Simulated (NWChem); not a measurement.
Optimise calculation, with input and output: COP (charge −1)

System: COP, charge −1, SMILES [O-]C#P.
Method: ACM/pcseg-1, RKS (NWChem 7.3.0).

The geometry comes from this level: GFN2-xTB.

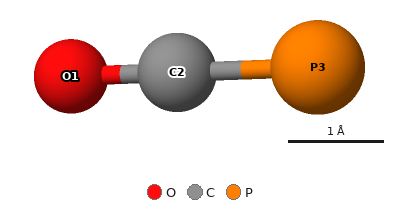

Fig. 1: The structure (ball-and-stick view, seen at a tilt; atoms are numbered from 1 in the order of the input). Bond lengths as drawn: C–O 1.19 Å and C–P 1.58 Å.

**Outcome**

- outcome: refused by the program
- hardware: 1 thread of INTEL XEON PLATINUM @ 2.10GHz (Emerald Rapids), 24 GiB of memory available, shared host

The program refused the input: “geom_binvr: #indep variables incorrect”

**Input file**
```
start cop
memory stack 880 mb heap 220 mb global 1100 mb
charge -1

geometry units angstroms
  O        0.777240       0.927660       0.529290
  C        0.076510       0.090600       0.052160
  P       -0.853750      -1.018250      -0.581450
end

basis spherical bse
  * library pcseg-1
end

dft
  xc acm
  grid fine
  convergence energy 1e-06
  direct
  mulliken
  noprint "final vectors analysis"
end

driver
  loose
  maxiter 30
end

task dft optimize
```

Launched with:
```bash
nwchem cop.nw > cop.out
```

**What the program printed**
```
Northwest Computational Chemistry Package (NWChem) 7.3.0
             --------------------------------------------------------

           Job information
           ---------------

    nwchem branch   = 7.3.0
    use scalapack   = T
    input           = cop.nw
    prefix          = cop.
    data base       = ./cop.db
    status          = startup
    nproc           =        1

           Memory information
           ------------------

    heap     =     28835840 doubles =      220.0 Mbytes
    stack    =    115343357 doubles =      880.0 Mbytes
    global   =    144179200 doubles =     1100.0 Mbytes (distinct from heap & stack)
    total    =    288358397 doubles =     2200.0 Mbytes
    verify   = yes
    hardfail = no

           Directory information
           ---------------------

  0 permanent = .
  0 scratch   = .

                                NWChem Input Module
                                -------------------

 Scaling coordinates for geometry "geometry" by  1.889725989
 (inverse scale =  0.529177249)

 ORDER OF PRIMARY AXIS IS BEING SET TO 4
 C4V symmetry detected

          ------
          auto-z
          ------
  autoz: insufficient variables                     2                    3
     1 autoz failed with cvr_scaling = 1.2 changing to 1.3
  autoz: insufficient variables                     2                    3
     2 autoz failed with cvr_scaling = 1.3 changing to 1.4
  autoz: insufficient variables                     2                    3
     3 autoz failed with cvr_scaling = 1.4 changing to 1.5
  autoz: insufficient variables                     2                    3
     4 autoz failed with cvr_scaling = 1.5 changing to 1.6
  autoz: insufficient variables                     2                    3
     5 autoz failed with cvr_scaling = 1.6 changing to 1.7
 !! There are insufficient internal variables: expected     2 got     3
 !! Either AUTOZ failed or your geometry has changed so much that the
 !! coordinates should be regenerated.
 ------------------------------------------------------------------------
 geom_binvr: #indep variables incorrect              200003
 ------------------------------------------------------------------------
 ------------------------------------------------------------------------
  current input line :
     9: end
 ------------------------------------------------------------------------
 ------------------------------------------------------------------------
 There is an error related to the specified geometry
 ------------------------------------------------------------------------

0:geom_binvr: #indep variables incorrect:Received an Error in Communication
  Errorcode: 200003
```

Cost: the NWChem run behind this (3 atoms in its input) lasted 0.52 s of wall time on one thread of Intel Xeon Platinum 8581C (Emerald Rapids). The machine was shared with other jobs, which can slow a run.
